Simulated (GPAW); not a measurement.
# BeS and CaS: how the bands change down the column

BeS and CaS in single layers of one structure, both computed with LDA in GPAW. They differ in one element alone, Be and Ca, which stand in one column of the periodic table. Each panel has its zero at its own valence-band top.

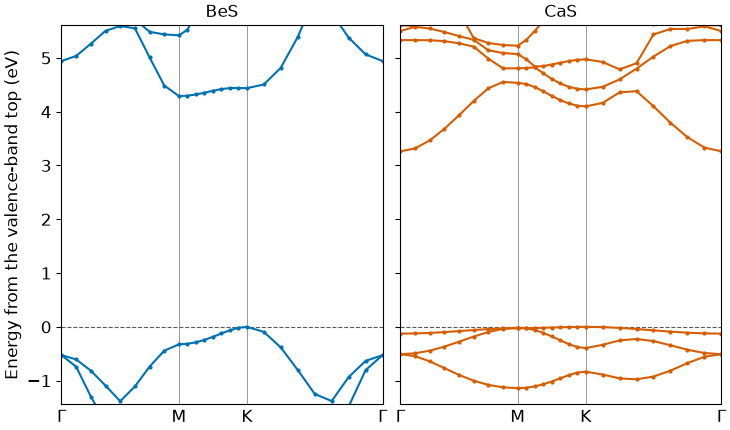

```
compound  a (Å)  gap on the path (eV)      kind  valence top  conduction bottom
     BeS   3.42                  4.29  indirect            K                  M
     CaS   4.49                  3.26  indirect            K                  Γ
```

From BeS to CaS the gap falls, from 4.29 to 3.26 eV. Both gaps are indirect on this path.

Measured cost of this study's runs, whether or not they are used above (GPAW, LDA, 2 atoms), all on 4 MPI ranks of Arm Neoverse V1, shared host:

| run | formula | k-mesh | cutoff | wall time |
| --- | --- | --- | --- | --- |
| SCF | BeS | 12×12×1 | 600 eV | 6 s |
| bands | BeS | – | 600 eV | 7.3 s |
| SCF | CaS | 9×9×1 | 450 eV | 11 s |
| bands | CaS | – | 450 eV | 12 s |

Each time is that of one step. Some steps read the files of earlier runs, which need not all be listed here.
